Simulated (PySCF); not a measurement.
# C₂H₆Se, SMILES `C[Se]C`: electronic structure

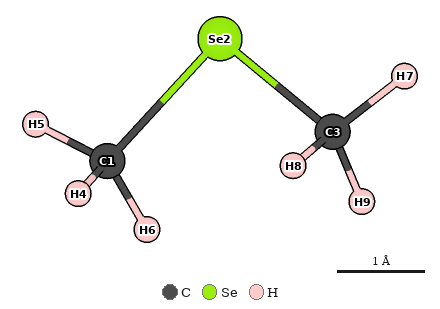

The molecule, with its atoms numbered as below. No frequency check shows the geometry to be a minimum.

Geometry (Å), atoms numbered from 1:

```
C1       1.4610    0.8211    0.0004
Se2     -0.0000   -0.4744    0.0000
C3      -1.4610    0.8211   -0.0004
H4       1.3933    1.4366    0.8944
H5       2.3941    0.2653   -0.0019
H6       1.3939    1.4365   -0.8936
H7      -2.3941    0.2653    0.0019
H8      -1.3938    1.4366    0.8936
H9      -1.3933    1.4366   -0.8944
```

Part 1: Bonding charge

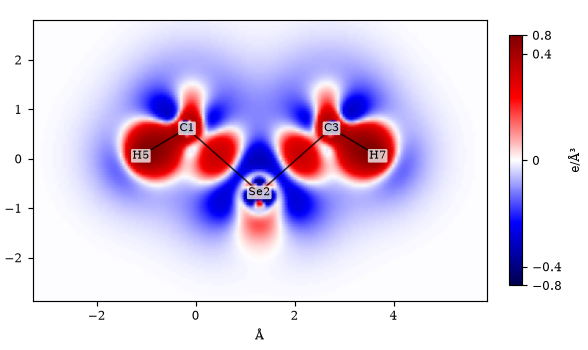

Deformation density (molecule less spherical, spin-averaged free atoms) in the plane of C1, Se2, C3, H5 and H7; colour scale in e/Å³, logarithmic beyond ±0.1; red: gain, blue: loss.

Level of theory: PBE/def2-TZVP (PySCF), at a geometry from GFN2-xTB.

Question: How much density has each bond in this plane gained at its critical point, relative to the free atoms?

Answer: C1–H5 and C3–H7: +0.69 e/Å³ at the bond critical point (bond length 1.09 Å, Mayer order 1.0). C1–Se2 and Se2–C3: +0.18 e/Å³ at the bond critical point (bond length 1.95 Å, Mayer order 1.1). In all, 1.8 electrons gather in the regions of gain relative to the promolecule.

Question: Where do the Hirshfeld charges lie?

Answer: The highest Hirshfeld charge is on H5 and H7 (+0.05 e), the lowest on C1 and C3 (−0.13 e).

Part 2: Bond critical points

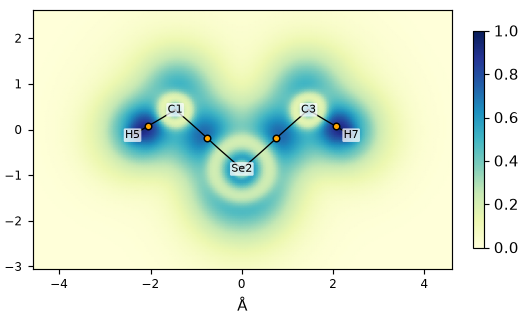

Localised orbital locator (LOL) in the plane of C1, Se2, C3, H5 and H7, with bond paths and bond critical points (dots).

Question: Rank the bonds in the plane by LOL at their critical points.

Answer: C1–H5 and C3–H7: about 0.89; C1–Se2 and Se2–C3: about 0.69. Values above 0.5 mark slow, localised electrons, as in shared pairs; low values at a critical point mark a polar or closed-shell contact whose critical point lies between the shells.

Question: Where along C1–H5 does the critical point lie?

Answer: 0.70 Å from C1 and 0.39 Å from H5.

Part 3: Local ionisation energy

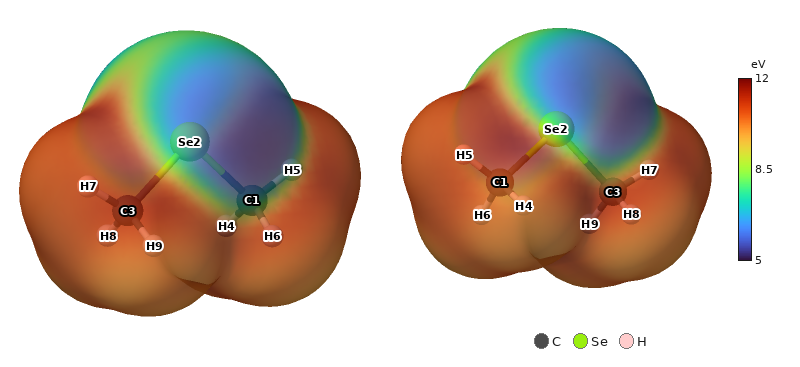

Average local ionisation energy on the surface of electron density 0.001 a.u. (back view left, front view right).

Question: Locate the minima of the map.

Answer: The lowest value is 5.4 eV, 2.4 Å from Se2, and at like points elsewhere. Further minima include 9.9 eV, 1.4 Å from H6, and at like points elsewhere. For comparison, the highest occupied orbital lies at −4.8 eV.

Part 4: In an electric field

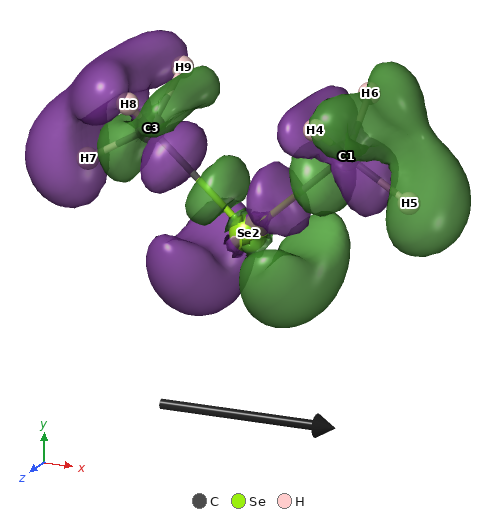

Change of the electron density in a uniform field of 0.21 V/Å along +x (arrow), surfaces at ±0.002 e/Å³ (purple: gain, green: loss).

Level of theory: PBE/def2-TZVP (PySCF), at a geometry from GFN2-xTB. A basis without diffuse functions makes polarisabilities too small.

Question: How large is the response?

Answer: The induced dipole is 0.63 D (along the field); α along this axis, from the fields in both directions, is 62 bohr³ (9.2 Å³).

Question: Which atoms gain and lose the most charge?

Answer: Electrons gather most on H7 (Hirshfeld charge changes by −0.009 e) and leave H5 most (+0.009 e); 0.053 electrons are displaced in all.

Part 5: Removing or adding an electron

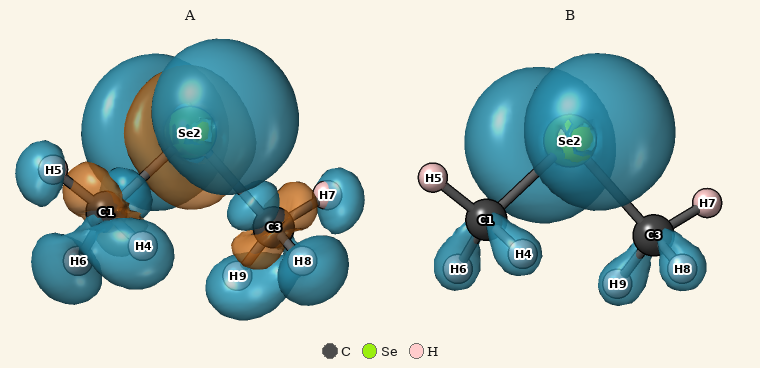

The Fukui function f⁻ from two separate SCF calculations and the density of the HOMO, at ±0.02 e/Å³ (light blue positive, orange negative).

PySCF calculation, PBE/def2-TZVP, gas phase; geometry: GFN2-xTB.

Question: Which panel is which, and how good is the frozen-orbital picture?

Answer: A is f⁻ (it has negative regions), B the HOMO density. The HOMO lies on Se2 (81 %); f⁻ (Hirshfeld-condensed) is largest on Se2 (0.57); the vertical ionisation energy is 8.18 eV (the stability of the cation's solution wasn't checked). Relaxation shifts 25 % of the electron between atoms. The orbital energy is −4.83 eV.

Run times: 3 timed runs behind this (inputs of 9 atoms) took 13 to 29 s of wall time each, on one thread of Intel Xeon Platinum 8488C (Sapphire Rapids). The hosts were shared, so the times are rough.
